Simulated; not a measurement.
```
Ga Bi Se
1.0
    -0.04035    6.43351   -0.07250
    -4.09009   -0.02634   -0.00733
    -0.00324   -1.17215    6.33224
Ga Bi Se
1 1 3
Direct
  0.35050 0.00000 0.44049
  0.17960 0.49978 0.84687
  0.00403 0.99959 0.52568
  0.44644 0.99980 0.10155
  0.51943 0.50006 0.64540
```

Space group Pm (the run itself found P1); a cell that goes back to a database of computed crystals (as listed there, or changed since), not necessarily the ambient phase; a generated structure, not necessarily the stable one.

Theory: DFT r2SCAN, scalar-relativistic, plane waves, PAW.

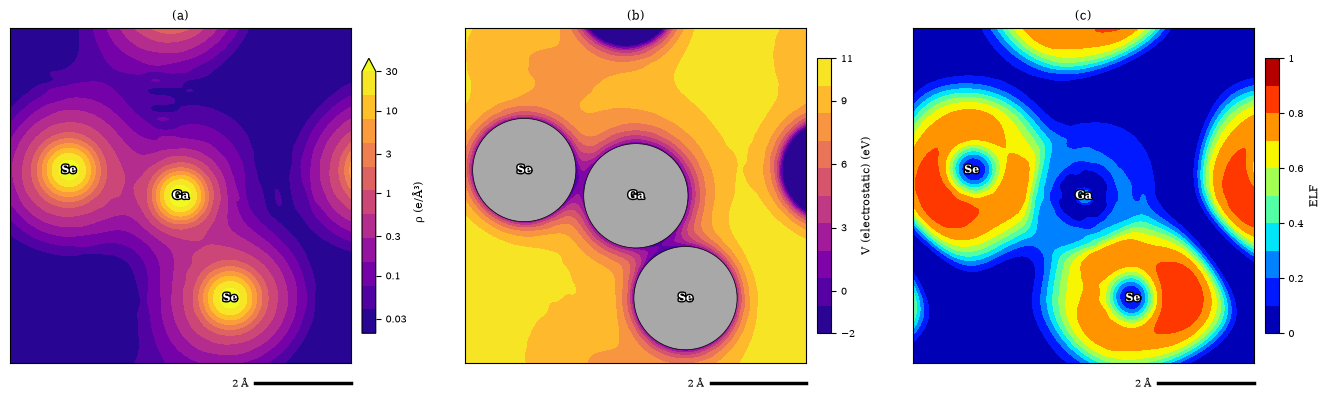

GaBiSe₃. (a) valence charge density (pseudo); (b) electrostatic potential (local pseudopotential plus Hartree) felt by an electron; (c) ELF on the (010) plane of the conventional cell. Grey discs cover the atomic cores in the potential map.

Core electrons are frozen (PAW), and the valence fields are smoothed inside the atomic spheres.

### Read the bonding off the picture.

- Atoms in the plane: Ga and Se.
- Ga–Se (2.38 Å): ρ is about 0.56 e/Å³ halfway; the ELF is about 0.70 at the midpoint.
- The density dies away to nearly zero in the voids.
- The ELF also peaks beside Se, away from the bonds: lone-pair regions.
- Outside the cores the potential energy rises away from the atoms and is highest about 2.2 Å from the nearest atoms; its zero is arbitrary.

Timing: the r2SCAN single point behind this (5 atoms in its input) took 11 min of wall time on one thread of Intel Xeon at 2.7 GHz, with a peak memory of 2 GiB. Command: `dft run input.yaml --threads 1 --pin off --max-ram 2560MiB --backend cpu --events-out ev --progress --plain --runs-dir out`. The host was shared, and the program was a development build.
